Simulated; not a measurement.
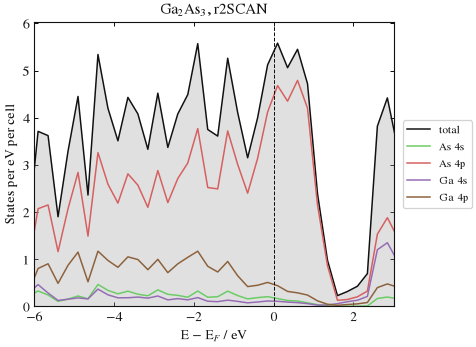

Simulated data, not a measurement (program: the program).

Density of states. Energies are counted from the Fermi level. The partial curves are projected on Löwdin-orthogonalised atomic shells.

This input was run:

```
crystal:
  lattice:
    - [3.02016, 5.231059, 0.0]
    - [-3.02016, 5.231059, 0.0]
    - [0.0, -3.487368, 5.437261]
  atoms:
    - { symbol: Ga, position: [0.35596, 0.35596, 0.06788] }
    - { symbol: Ga, position: [0.14404, 0.14404, 0.43212] }
    - { symbol: Ga, position: [0.64404, 0.64404, 0.93212] }
    - { symbol: Ga, position: [0.85596, 0.85596, 0.56788] }
    - { symbol: As, position: [0.5526, 0.9474, 0.75] }
    - { symbol: As, position: [0.25, 0.5526, 0.75] }
    - { symbol: As, position: [0.9474, 0.25, 0.75] }
    - { symbol: As, position: [0.4474, 0.0526, 0.25] }
    - { symbol: As, position: [0.75, 0.4474, 0.25] }
    - { symbol: As, position: [0.0526, 0.75, 0.25] }
  symmetry: { tolerance: 0.0003 }
kpoints:
  mp_grid: { grid: [7, 7, 7], shift: [0, 0, 0] }
magnetization:
  spin_polarized: false
scf:
  occupations: { method: fermi_dirac, width: 0.026 }
  lower_state_search: "off"
  max_iter: 200
hamiltonian:
  pseudopotentials: { kind: paw }
  xc: r2scan
basis:
  ecutwfc: 500
  fft_grid_basis: typed
output:
  forces: true
  stress: true
  eigenvalues: true
  bader: true
  populations: true
  elf: true
  write_potential: true
  volumetric_format: npy
  dos:
    e_range: [-12, 8]
    de: 0.05
    projected: { site_lists: { As: [As], Ga: [Ga] } }
checkpoint:
  read: saved_state
```

What is the density of states at the Fermi level?

It is a metal. The density of states at the Fermi level is about 5.3 per eV and cell (mean within 0.25 eV), or 0.53 per atom.

What carries the states at the Fermi level?

By projected weight, the states within 0.3 eV of the Fermi level are As 4p (85 %).

The structure was built from a prototype or by substitution, so it need not be a known phase. The atoms aren't at rest in this cell (largest force 0.4 eV/Å), so the relaxed material can differ. The cell is at 24 GPa in this functional.

The run behind this (10 atoms in its input) took 2.9 min of wall time on one thread (processor not recorded). The program was a development build.
